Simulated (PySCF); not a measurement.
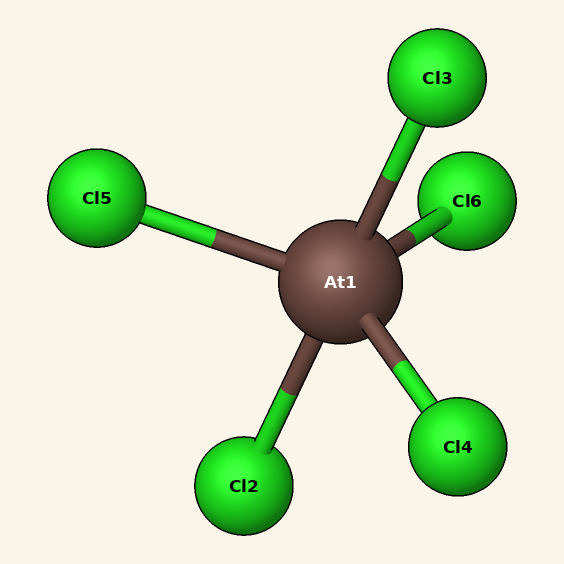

Every bond is drawn as one stick. The computed structure is the end point of a B3LYP/def2-SVP with core potentials optimisation. Level of theory: B3LYP/def2-SVP, core potentials on At (PySCF 2.14.0).

List the Mayer bond orders of At1–Cl2, At1–Cl4 (one bond of each equivalent set).

```csv
bond,Mayer order,length (Å)
At1–Cl2,0.79,2.557
At1–Cl4,0.80,2.555
```

Its softest mode lies under 30 cm⁻¹, so another, bent or twisted shape can't be ruled out.

Timing: the PySCF run behind this (6 atoms in its input) took 50 s of wall time on 4 threads of Arm Neoverse V2. The host was shared with other jobs, which can slow a run.
